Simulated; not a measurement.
**GaSiSb (slab): density, localisation and related maps**

```cif
data_structure
_symmetry_space_group_name_H-M 'P 1'
_symmetry_Int_Tables_number 1
_cell_length_a 4.3492
_cell_length_b 4.3492
_cell_length_c 17.7051
_cell_angle_alpha 90.000
_cell_angle_beta 90.000
_cell_angle_gamma 120.000
_cell_volume 290.03
loop_
_atom_site_label
_atom_site_type_symbol
_atom_site_fract_x
_atom_site_fract_y
_atom_site_fract_z
_atom_site_occupancy
Ga1 Ga 0.33333 0.66667 0.26575 1
Sb1 Sb 0.66667 0.33333 0.22592 1
Si1 Si 0.33333 0.66667 0.40639 1
```

A point of a scan over the structure, not its minimum; not relaxed (largest force 0.8 eV/Å); PAW files of the earlier set (soft_1); spin-polarised.

These are results of DFT PBE+D3(BJ), scalar-relativistic, plane waves, PAW, not measurements.

Core electrons are frozen (PAW), and the valence fields are smoothed inside the atomic spheres.

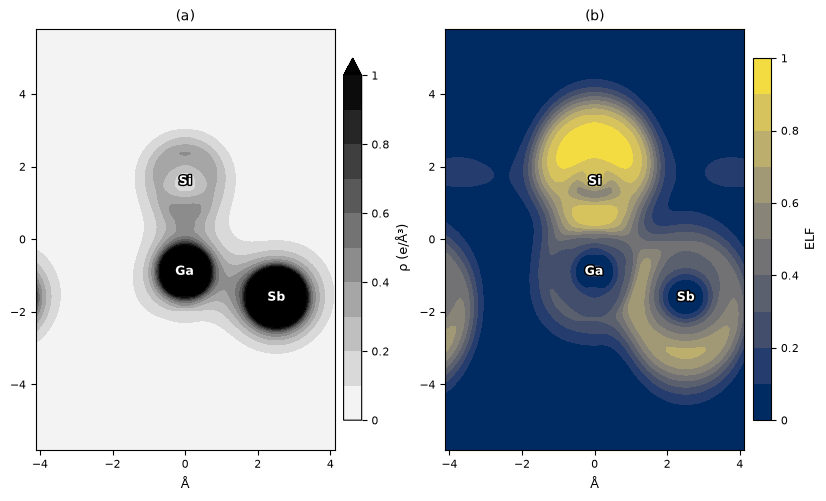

Figure 1. (a) valence electron density; (b) ELF on the (110) plane of the calculation cell, a cut from vacuum to vacuum.

> Interpret the plot.

Atoms in the plane: Ga, Sb and Si.
Ga–Si (2.49 Å): the density is about 0.44 e/Å³ at the midpoint; the ELF peaks at about 0.90 in the valence shell of Si, 0.8 Å from its nucleus, and is about 0.80 at the midpoint.
Ga–Sb (2.61 Å): ρ is about 0.43 e/Å³ halfway; the ELF peaks at about 0.65 between the atoms.
The density dies away to nearly zero in the vacuum.
The ELF also peaks beside Si, away from the bonds: lone-pair regions.

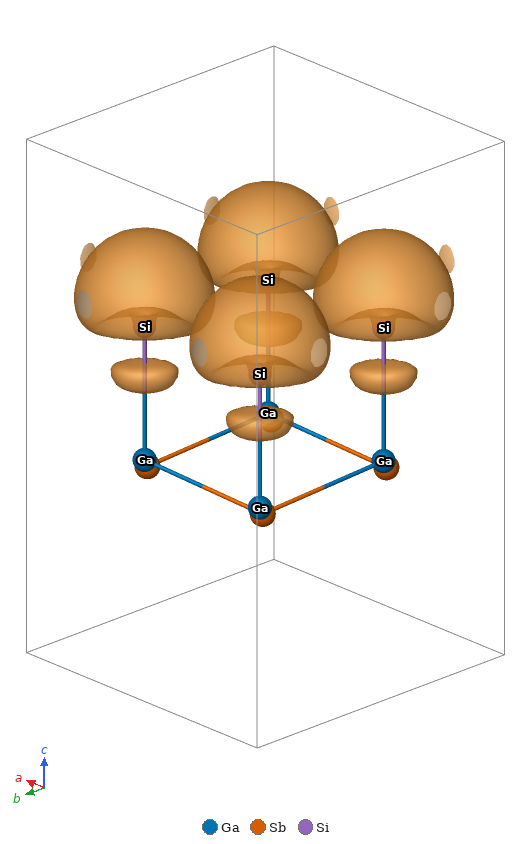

Figure 2. Isosurface of the ELF at 0.8 (orange), seen at an oblique angle. Core shells and regions of very low density are left out. Sticks mark near contacts.

> Describe the localisation domains.

The ELF exceeds this value in one lobe of the valence shell of Si pointing towards Ga (polar bonds) and one lobe on Si, pointing away from the bonds (lone pairs), counted in one cell of 3 atoms. Counts are for one cell; the picture repeats the cell along the surface.

> Metal or insulator at this level of theory?

It is metallic or semimetallic at this level of theory: no gap opens.

Timing: the PBE+D3(BJ) single point behind this (3 atoms in its input) took 17 s of wall time on one thread of Arm Neoverse V2, with a peak memory of 0.45 GiB. Launch command: `dft run input.yaml --threads 1 --pin off --max-ram 3072MiB --backend cpu --events-out ev --progress --plain --runs-dir out`. The host was shared, so the time is rough. The program was a development build.
